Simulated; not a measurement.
## The 2H-CrTe2 monolayer between two gates

Wanted: Fermi level and gate voltage of the 2H-CrTe2 monolayer as it is charged.

Main program and level: unnamed code; plane-wave DFT, PBEsol-D3(BJ), built-in PAW, in the first sound run; inputs show where later runs differ.

### 1. Starting point

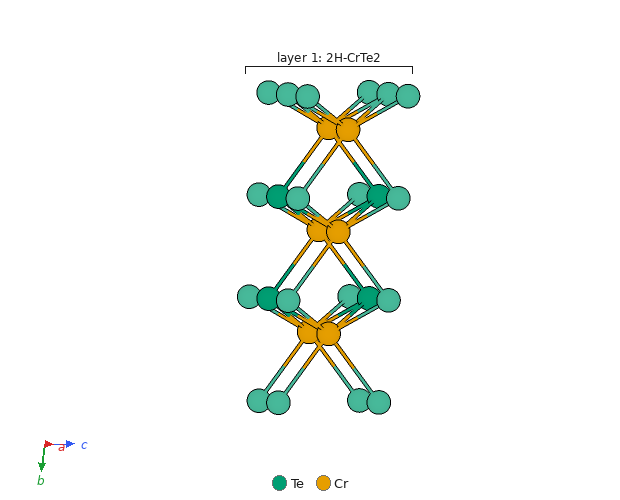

The cell as given, from the side, with the c axis across the page (tellurium teal, chromium orange). 1×2×1 cells are drawn. Some periodic images of atoms are drawn too.

The cell holds 3 atoms: 2 Te and 1 Cr. Its edges and angles: a = 3.690 Å, b = 3.690 Å, c = 37.355 Å, α = 90.0°, β = 90.0°, γ = 120.0°. Vacuum lies along c.

### 2. Relaxation

The starting cell is a guess, so the in-plane lattice and the atoms are relaxed first, with the slab cut off from its images along the normal.

input.yaml reads:

```yaml
crystal:
  lattice:
    - [3.69, 0.0, 0.0]
    - [-1.845, 3.19563374, 0.0]
    - [0.0, 0.0, 37.3553769996]
  atoms:
    - { symbol: Te, position: [0.3333333333, 0.6666666667, 0.4577654242] }
    - { symbol: Cr, position: [0.0, 0.0, 0.5] }
    - { symbol: Te, position: [0.3333333333, 0.6666666667, 0.5422345758] }
  periodic: [true, true, false]
kpoints:
  mp_grid: { grid: [12, 12, 1] }
hamiltonian:
  xc: pbesol
  dispersion: d3bj
scf:
  occupations: { method: fermi_dirac, width: 0.05 }
  convergence: { dr2_threshold: 1.0e-09 }
relax:
  f_tol: 0.004
  max_steps: 90
  cell: {}
output:
  write_potential: true
  write_density: true
  volumetric_format: npy
```

Started as:

```
$ dft run input.yaml --threads 4 --pin off --max-ram 6144MiB --backend cpu --events-out ev --progress --plain --runs-dir out
```

Numbers of over 12 decimals in the logs are rounded to 6 here.

Output:

```text
Warning: relax.cell: scf.convergence.dr2_threshold = 1e-9 eV is looser than the 1.73346332525e-10 eV advised for a relaxation that steers and ends on the stress (1e-10 eV for each atom of the cell: 3, times the square of relax.cell.stress_2d_tol = 0.05 N/m over 13.2 Å (the atoms' height at the walk's start and 5 Å past either face), 3.801e-2 GPa, over a crystal's default 0.05). What an SCF threshold leaves in a stress goes as its square root, and in the free energy as the threshold itself, and one threshold admits the most on a small cell: [figures from the program's tests cut] Set scf.convergence.dr2_threshold to 1.73346332525e-10 eV or tighter. [rest of the remark cut]
Engine: dft, aarch64-unknown-linux-gnu
Pseudopotentials: kind: paw
Pseudopotential: Te, paw, valence charge 16, recommended cutoff 420 eV (normal), Te.paw
Pseudopotential: Cr, paw, valence charge 14, recommended cutoff 420 eV (normal), Cr.paw
Functional definition: PBEsol
  exchange = pbesol_x
  correlation = pbesol_c
Crystal: 3 atoms, lattice volume = 440.490 Å³
Basis set: ecut = 420 eV, 8669 PW (Γ), exchange–correlation on 50×50×500 points (8 copies of the dense FFT grid, shifted against one another)
Bands: 28, of which v1, the nominal top of the filled ones, is band 23 counted from 1 (22 counted from 0)
Symmetry: 12 space group operations
Space group: P-6m2 (ITA 187), of the structure as read, at distance tolerance 7.6e-5 Å
k-points: 19 of 144 (time reversal used)
Non-local potential: Te, projectors of the file, l = 0: 2, l = 1: 2, l = 2: 2, l = 3: 2
Non-local potential: Cr, projectors of the file, l = 0: 3, l = 1: 2, l = 2: 3, l = 3: 1
PAW form: soft (Blöchl's): semilocal exchange-correlation on the pseudo side does not see the compensation charge
PAW frozen core: Te, regenerated for the run's functional, and the local potential with it (the file was generated under x = pbe(κ = 0.804, μ = 0.219515), c = pbe(β = 0.066725))
PAW frozen core: Cr, regenerated for the run's functional, and the local potential with it (the file was generated under x = pbe(κ = 0.804, μ = 0.219515), c = pbe(β = 0.066725))
PAW one-centre angular grid: Te, 590 points (default); XC on 64 Gauss nodes
PAW one-centre angular grid: Cr, 590 points (default); XC on 64 Gauss nodes
Initial density: superposition of atomic densities (neutral atoms: chi_scale 0, normalization atom), corrected by the library's trained network
Initial wavefunctions: pseudopotential atomic-orbital guess
Functional: x = pbesol(κ = 0.804, μ = 0.123457), c = pbesol(β = 0.046)
SCF iter   1: F=—  HF=-17152.998909 eV  |F-HF|=—  |Δ(HF+E_count)|=         —  Δρ=5.69e-3  dr2=1.92e-1  ethr=1.77e-3  ⟨swp⟩=17.1  Hψ=3807  notcnv=0
preconditioner: auto → LDOS  [metal: Δε(μ)=0.059 eV  Ē_g=6.396 eV  σ=0.050 eV  W_gap=0.29  n_scr=22 (ndim 8)  ℏωp=7.5 eV  f_vac=0.802  D(μ)=0.82/eV (n_scr^D=6)  β→1.0]
SCF iter   2: F=—  HF=-17153.327598 eV  |F-HF|=—  |Δ(HF+E_count)|=   3.29e-1  Δρ=3.19e-2  dr2=7.17e0  ethr=4.18e-4  ⟨swp⟩=4.2  Hψ=1521  notcnv=0  defer=3  recentre
SCF iter   3: F=—  HF=-17152.987975 eV  |F-HF|=—  |Δ(HF+E_count)|=   3.40e-1  Δρ=3.42e-3  dr2=6.97e-2  ethr=4.18e-4  ⟨swp⟩=4.0  Hψ=1318  notcnv=0  defer=3
SCF iter   4: F=—  HF=-17152.985326 eV  |F-HF|=—  |Δ(HF+E_count)|=   2.65e-3  Δρ=6.99e-4  dr2=3.04e-3  ethr=1.52e-4  ⟨swp⟩=3.0  Hψ=979  notcnv=0  defer=3
SCF iter   5: F=—  HF=-17152.984943 eV  |F-HF|=—  |Δ(HF+E_count)|=   3.83e-4  Δρ=1.77e-4  dr2=6.03e-4  ethr=6.61e-6  ⟨swp⟩=3.1  Hψ=851  notcnv=0  defer=3
SCF iter   6: F=—  HF=-17152.984867 eV  |F-HF|=—  |Δ(HF+E_count)|=   7.63e-5  Δρ=1.83e-4  dr2=2.17e-4  ethr=1.31e-6  ⟨swp⟩=3.2  Hψ=891  notcnv=0  defer=3
SCF iter   7: F=—  HF=-17152.984856 eV  |F-HF|=—  |Δ(HF+E_count)|=   1.03e-5  Δρ=6.34e-5  dr2=3.20e-5  ethr=4.72e-7  ⟨swp⟩=1.9  Hψ=681  notcnv=0  defer=3
SCF iter   8: F=—  HF=-17152.984901 eV  |F-HF|=—  |Δ(HF+E_count)|=   4.48e-5  Δρ=8.95e-6  dr2=4.53e-7  ethr=6.96e-8  ⟨swp⟩=2.2  Hψ=744  notcnv=0  defer=3
SCF iter   9: F=—  HF=-17152.984847 eV  |F-HF|=—  |Δ(HF+E_count)|=   5.41e-5  Δρ=3.47e-6  dr2=1.24e-7  ethr=9.85e-10  ⟨swp⟩=3.4  Hψ=1177  notcnv=0  defer=3
SCF iter  10: F=—  HF=-17152.984847 eV  |F-HF|=—  |Δ(HF+E_count)|=   1.33e-8  Δρ=4.52e-7  dr2=2.43e-9  ethr=2.69e-10  ⟨swp⟩=2.8  Hψ=796  notcnv=0  defer=3
SCF iter  11: F=-17152.984847 eV  HF=-17152.984847 eV  |F-HF|=3.86e-10  |Δ(HF+E_count)|=   2.18e-9  Δρ=2.34e-7  dr2=2.61e-10  ethr=2.17e-12  ⟨swp⟩=12.7  Hψ=3849  notcnv=0
SCF 1 converged in 11 iterations: F = -17152.984847 eV  dr2 = 2.61e-10
  greatest PAW one-centre occupation: 1.000 electrons in one spin orbital (limit 2), on the Cr atom at site 1 (counted from 0), in its partial waves of l = 0
relax step   1: F+E_penalty+E_count = -17152.98484719 eV  Δ(F+E_penalty+E_count) = +0.000e0 eV  max|allowed force component| = 4.868e-1 eV/Å  Δτ_max = 0.0000 Å  P = -6.802 N/m  Ω = 440.490 Å³  fix = [c, alpha, beta]  reactions: c -0.000 N/m  (11 SCF iters, accepted)
Crystal: 3 atoms, lattice volume = 398.656 Å³
Basis set: ecut = 420 eV, 7751 PW (Γ), exchange–correlation on 50×50×500 points (8 copies of the dense FFT grid, shifted against one another)
Initial density: handed on by an earlier stage of this run
Initial wavefunctions: those handed on with the density
iter 1 solved again at ethr=8.07e-4 eV; its pass at ethr=3.10e-3 eV (dr2=3.71e-1 eV) is discarded
SCF iter   1: F=—  HF=-17153.364039 eV  |F-HF|=—  |Δ(HF+E_count)|=         —  Δρ=8.95e-3  dr2=3.74e-1  ethr=8.07e-4  ⟨swp⟩=2.1  Hψ=4160  notcnv=0
preconditioner: auto → Resta (q_TF=auto, 1.904 Å⁻¹)  ε∞=2.5  [insulator: Δε(μ)=0.617 eV  Ē_g=6.441 eV  σ=0.050 eV  W_gap=1.00  n_scr=22 (ndim 8)  ℏωp=7.9 eV  f_vac=0.788  D(μ)=0.01/eV (n_scr^D=0)  ε∞_Penn≈2.5  vacuum switching on, ρ_ref=3.0e-3 e/Å³]
SCF iter   2: F=—  HF=-17153.648711 eV  |F-HF|=—  |Δ(HF+E_count)|=   2.85e-1  Δρ=2.96e-2  dr2=5.50e0  ethr=8.07e-4  ⟨swp⟩=3.6  Hψ=1233  notcnv=0  recentre
SCF iter   3: F=—  HF=-17153.332183 eV  |F-HF|=—  |Δ(HF+E_count)|=   3.17e-1  Δρ=5.92e-3  dr2=1.68e-1  ethr=8.07e-4  ⟨swp⟩=4.0  Hψ=1425  notcnv=0  defer=4
SCF iter   4: F=—  HF=-17153.314026 eV  |F-HF|=—  |Δ(HF+E_count)|=   1.82e-2  Δρ=1.69e-3  dr2=7.83e-3  ethr=3.65e-4  ⟨swp⟩=2.7  Hψ=783  notcnv=0  defer=4
SCF iter   5: F=—  HF=-17153.313854 eV  |F-HF|=—  |Δ(HF+E_count)|=   1.71e-4  Δρ=1.77e-3  dr2=1.57e-2  ethr=1.70e-5  ⟨swp⟩=3.5  Hψ=1236  notcnv=0  defer=4
SCF iter   6: F=—  HF=-17153.312393 eV  |F-HF|=—  |Δ(HF+E_count)|=   1.46e-3  Δρ=6.53e-5  dr2=4.97e-5  ethr=1.70e-5  ⟨swp⟩=2.8  Hψ=753  notcnv=0  defer=4
[...]
SCF iter   9: F=—  HF=-17153.338608 eV  |F-HF|=—  |Δ(HF+E_count)|=   1.29e-8  Δρ=7.45e-7  dr2=2.32e-9  ethr=1.81e-10  ⟨swp⟩=3.3  Hψ=907  notcnv=0  defer=2
SCF iter  10: F=-17153.338608 eV  HF=-17153.338608 eV  |F-HF|=3.46e-10  |Δ(HF+E_count)|=   2.37e-9  Δρ=2.21e-7  dr2=2.35e-10  ethr=2.17e-12  ⟨swp⟩=12.7  Hψ=3997  notcnv=0
WARN: dispersion: an atom stands within reach of a switch of its C6 between two reference coordination numbers of its element: through that C6 alone, e_disp changes by 0.025 eV or more while the distances to its neighbours run over a stretch of 0.05 Å that contains this geometry (sites counted from 0 in the run's list of atoms or, in a supercell that it derives, in that cell's: here a list of 3) — site 1 (Cr): coordination number 6.364 (about 6.14 to 6.59 with every neighbour 0.05 Å farther or nearer), switch near 6.223 between the references 10.619 (weight 1.00) and 1.827 (weight 0.00), e_disp changing by some 0.17 eV. [rest of the remark cut]
SCF 3 converged in 10 iterations: F = -17153.338608 eV  dr2 = 2.35e-10
relax step   3: F+E_penalty+E_count = -17153.33860776 eV  Δ(F+E_penalty+E_count) = -2.628e-2 eV  max|allowed force component| = 6.009e-1 eV/Å  Δτ_max = 0.0171 Å  P = -2.162 N/m  Ω = 375.426 Å³  energy of the carried Pulay correction = +2.583e-3 eV  fix = [c, alpha, beta]  reactions: c -0.000 N/m  (10 SCF iters, accepted)
[...]
relax step   4: F+E_penalty+E_count = -17153.37484682 eV  Δ(F+E_penalty+E_count) = -3.624e-2 eV  max|allowed force component| = 1.199e-1 eV/Å  Δτ_max = 0.0447 Å  P = +0.410 N/m  Ω = 366.781 Å³  energy of the carried Pulay correction = +2.958e-3 eV  fix = [c, alpha, beta]  reactions: c +0.000 N/m  (10 SCF iters, accepted)
[...]
relax step   5: F+E_penalty+E_count = -17153.37604601 eV  Δ(F+E_penalty+E_count) = -1.199e-3 eV  max|allowed force component| = 5.059e-4 eV/Å  Δτ_max = 0.0074 Å  P = +0.044 N/m  Ω = 367.711 Å³  energy of the carried Pulay correction = +2.917e-3 eV  fix = [c, alpha, beta]  reactions: c +0.000 N/m  (8 SCF iters, accepted)
Basis set: ecut = 420 eV, 7265 PW (Γ), exchange–correlation on 48×48×500 points (8 copies of the dense FFT grid, shifted against one another)
Initial wavefunctions: pseudopotential atomic-orbital guess (no wavefunctions were taken with the density)
iter 1 solved again at ethr=5.59e-7 eV; its pass at ethr=3.10e-3 eV (dr2=2.57e-4 eV) is discarded
SCF iter   1: F=—  HF=-17153.373728 eV  |F-HF|=—  |Δ(HF+E_count)|=         —  Δρ=7.11e-5  dr2=2.39e-6  ethr=5.59e-7  ⟨swp⟩=6.2  Hψ=6083  notcnv=0
preconditioner: auto → Resta (q_TF=auto, 1.929 Å⁻¹)  ε∞=2.4  [insulator: Δε(μ)=0.637 eV  Ē_g=6.854 eV  σ=0.050 eV  W_gap=1.00  n_scr=22 (ndim 8)  ℏωp=8.2 eV  f_vac=0.792  D(μ)=0.00/eV (n_scr^D=0)  ε∞_Penn≈2.4  vacuum switching on, ρ_ref=3.4e-3 e/Å³]
SCF iter   2: F=—  HF=-17153.373662 eV  |F-HF|=—  |Δ(HF+E_count)|=   6.66e-5  Δρ=4.78e-5  dr2=4.85e-6  ethr=5.19e-9  ⟨swp⟩=3.7  Hψ=1215  notcnv=0
SCF iter   3: F=—  HF=-17153.373668 eV  |F-HF|=—  |Δ(HF+E_count)|=   6.75e-6  Δρ=1.18e-4  dr2=8.41e-5  ethr=5.19e-9  ⟨swp⟩=3.4  Hψ=1144  notcnv=0  recentre
SCF iter   4: F=—  HF=-17153.373662 eV  |F-HF|=—  |Δ(HF+E_count)|=   6.00e-6  Δρ=1.07e-5  dr2=2.55e-7  ethr=5.19e-9  ⟨swp⟩=3.0  Hψ=1173  notcnv=0
SCF iter   5: F=—  HF=-17153.373662 eV  |F-HF|=—  |Δ(HF+E_count)|=   2.82e-8  Δρ=1.55e-6  dr2=3.07e-9  ethr=5.53e-10  ⟨swp⟩=2.8  Hψ=762  notcnv=0
SCF iter   6: F=—  HF=-17153.373662 eV  |F-HF|=—  |Δ(HF+E_count)|=  1.96e-10  Δρ=5.13e-7  dr2=1.03e-9  ethr=2.17e-12  ⟨swp⟩=17.3  Hψ=4852  notcnv=0
SCF iter   7: F=-17153.373662 eV  HF=-17153.373662 eV  |F-HF|=1.31e-10  |Δ(HF+E_count)|=  1.82e-11  Δρ=2.12e-7  dr2=1.99e-10  ethr=2.17e-12  ⟨swp⟩=8.5  Hψ=2593  notcnv=0
SCF 6 converged in 7 iterations: F = -17153.373662 eV  dr2 = 1.99e-10
relax step   6: F+E_penalty+E_count = -17153.37366229 eV  Δ(F+E_penalty+E_count) = +2.384e-3 eV  max|allowed force component| = 1.146e-3 eV/Å  Δτ_max = 0.0000 Å  P = +0.036 N/m  Ω = 367.711 Å³  fix = [c, alpha, beta]  reactions: c +0.000 N/m  stress off target by 3.58e-2 N/m on what of the cell is left free  SCF on the basis re-selected at this cell (its energy is not comparable with the rows above)  (7 SCF iters)
basis re-selected at this cell: Δ(F+E_penalty+E_count) = +2.384e-3 eV, ΔP = -0.008 N/m vs the last step (what re-selecting the basis moved, of the pressure what is left beyond the Pulay correction that the steps carried, after the strain that the cell walked since its last selection, with what the two solves' SCF thresholds leave and, on support functions, any second-order correction that the steps lacked; it is no measure of the basis error at this ecutwfc). The dense FFT grid was sized anew with the basis: this SCF ran on 24×24×250 points, the steps before it on 25×25×250, so part of this shift can come from that change (see relax.cell in the input reference). [rest of the remark cut]
WARN: The output density's exchange-correlation potential varies sharply where the density is thin. Do not read a vacuum level from v_tot or v_xc, or from such a field of the output density. On a cell that repeats whose density bears no net charge and no dipole along the vacuum's axis use v_es (v_loc + v_h of the components); under efield.dipole_correction with no amplitude use v_es + v_field, which holds any externa [...]
SCF converged after 7 iterations
Free energy (F): -17153.373662 eV
Harris-Foulkes:  -17153.373662 eV  (|F-HF|=1.31e-10)
Internal energy: -17153.373575 eV  (E = F + TS)
E sigma→0 (E₀):  -17153.373619 eV
Entropy (-TS):   -0.000087 eV (-0.029 meV/atom)
Fermi energy:    -4.486417 eV
--- Per-component energies (eV) ---
  E_band       = -1429.773742
  E_kinetic    = 710.619853
  E_local      = -151505.438013  (includes V_loc(G=0)·N_el)
  E_nonlocal   = -533.475452
  E_hartree    = 75644.744767
  E_xc         = -387.342475
  E_vxc        = -388.517053  (∫ρ·V_xc dr)
  E_paw        = -10338.585485  (= ΣΔE_a)
  E_vpaw       = -1002.450767  (= ΣTr[D̂ρ^β])
  E_aug_tail   = -0.000024  (compensation charges beyond the density's cutoff)
  E_ewald      = 69256.130000
  E_disp       = -0.936377  (pairwise vdW)
  E_core_change = 0.909630  (= ΣΔE_core)
  E_smearing   = -0.000087  (= −TS)
  E_closure    = 0.000000  (closes the sum)
  Σ components = -17153.373662   (vs F -17153.373662, Δ=0.00e0)
--- Forces (eV/Å), atoms counted from 1 ---
  atom   1  Te     0.00000000    -0.00000000    -0.00114577
  atom   2  Cr     0.00000000     0.00000000     0.00000000
  atom   3  Te     0.00000000    -0.00000000     0.00114577
  max |Σ_I F_I| component: 1.60e-16 eV/Å
--- 2D stress c σ (N/m, compression-positive) ---
        0.035799       0.000000      -0.000000
        0.000000       0.035799      -0.000000
       -0.000000      -0.000000       0.000000
  P = ½ c Tr σ = 0.0358 N/m
--- Band table (eV; the first three rows and the last of 19) ---
  k-point 0: bands = [... 19 lower, -6.0064, -5.4238, -5.4238, -5.2606, -1.2607, -1.2607, -1.2334, -1.2334, ... 1 higher]
  k-point 1: bands = [... 19 lower, -5.9558, -5.5195, -5.4576, -5.2579, -1.9323, -1.8698, -1.5141, -1.2994, ... 1 higher]
  k-point 2: bands = [... 19 lower, -5.8124, -5.7704, -5.7019, -5.2921, -3.0333, -2.8082, -2.1441, -1.3937, ... 1 higher]
  k-point 18: bands = [... 19 lower, -8.4429, -7.7304, -6.2009, -4.8063, -4.1687, -3.5975, -3.1557, -1.4988, ... 1 higher]
  the weakly bound empty levels are not read free of the cell's end (no_gap_told)
--- Relaxed structure (5 steps of the walk, 5 accepted, 1 SCFs on fresh bases) ---
  F+E_penalty+E_count = -17153.37366229 eV   max|allowed force component| = 1.146e-3 eV/Å   (the final SCF, on the basis selected at the relaxed cell)
  cell:  # Å, volume = 367.7106 Å³
    - [3.371407, -1.7685460974493147e-17, 0]
    - [-1.685704, 2.919724, 0]
    - [0, 0, 37.3553769996]
  atoms:
    - { symbol: Te, position: [0.333333, 0.666667, 0.454322] }
    - { symbol: Cr, position: [0, -2.8783559898885975e-17, 0.500000] }
    - { symbol: Te, position: [0.333333, 0.666667, 0.545678] }
```

The job ended after 35 s (4 threads of Arm Neoverse V2, shared host; peak memory 0.76 GiB).

Step by step:

```
step  energy less that of the first step (eV)  largest force component (eV/Å)  volume (Å³)
   1                                   0.0000                          0.4868       440.49
   2                                  -0.3275                          1.1170       398.66
   3                                  -0.3538                          0.6009       375.43
   4                                  -0.3900                          0.1199       366.78
   5                                  -0.3912                          0.0005       367.71
  6*                                  -0.3888                          0.0011       367.71
```

Relaxation steps marked * repeat the geometry before them on a plane-wave basis chosen anew for their cell, so energy and pressure can jump there.

The run keeps the 12 symmetry operations that it works with, so distortions that break them were not tested.

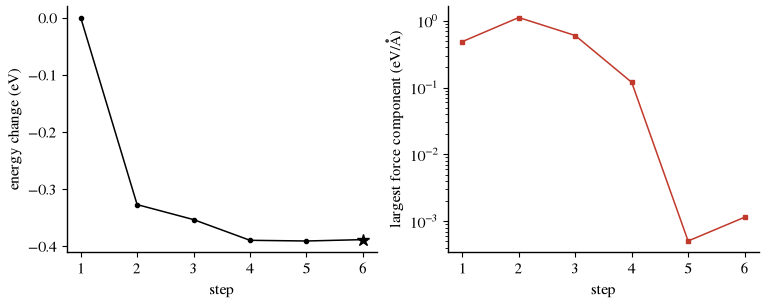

Energy and largest force along the relaxation. Stars mark steps on a basis chosen anew.

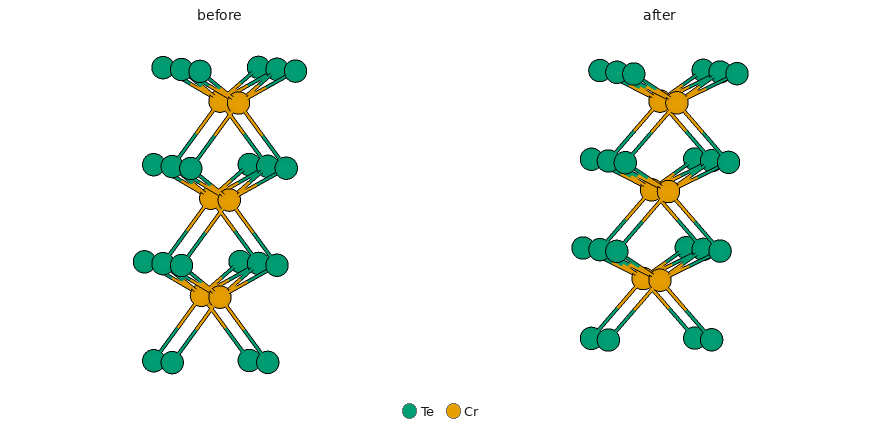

Before and after, at one scale.

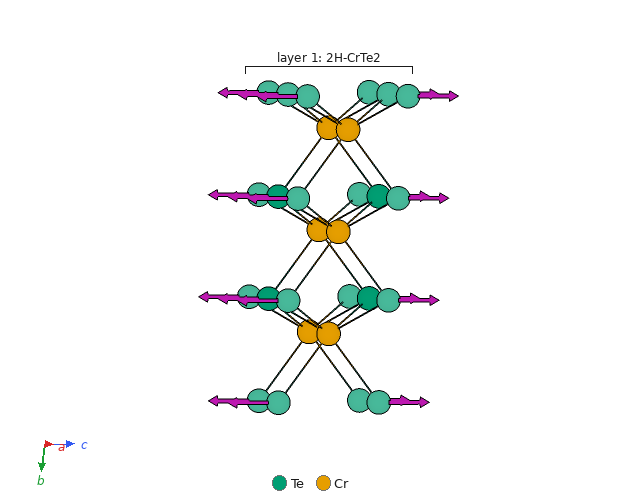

Displacements in the relaxation, exaggerated, measured against the changing cell; the longest in the cell stands for 0.13 Å. 1×2×1 cells are drawn. Some periodic images of atoms are drawn too.

```
cell as run  before  after  change
      a (Å)   3.690  3.371  -8.6 %
      b (Å)   3.690  3.371  -8.6 %
```

The atoms that moved most (Å, along periodic axes as changes of fractional coordinates times the final cell, across vacuum about the mean position):

```
atom     dx     dy      dz  length
 Te1  0.000  0.000  -0.129   0.129
 Te3  0.000  0.000   0.129   0.129
```

The relaxed structure:

```xyz
3
Lattice="3.3714 0.0000 0.0000 -1.6857 2.9197 0.0000 0.0000 0.0000 37.3554" Properties=species:S:1:pos:R:3
Te    0.0000    1.9465   16.9714
Cr    0.0000    0.0000   18.6777
Te    0.0000    1.9465   20.3840
```

The lattice constant a goes from 3.690 to 3.371 Å.

(Part 1 of 4 ends here.)

[Logs are printed without paths, hosts, clocks, repeated set-up lines and the standing remarks that a program may print on its own settings, such as how far it seeks lower states.]

[Hosts, paths, dates, database ids (printed as entryN), source tags and the programs' standing remarks are cut or masked in the printed files.]

[Maps of the electrostatic potential energy from the program leave out the sawtooth potential of an applied field or a dipole correction, so their vacuum need not be flat; planar profiles and work functions include it.]
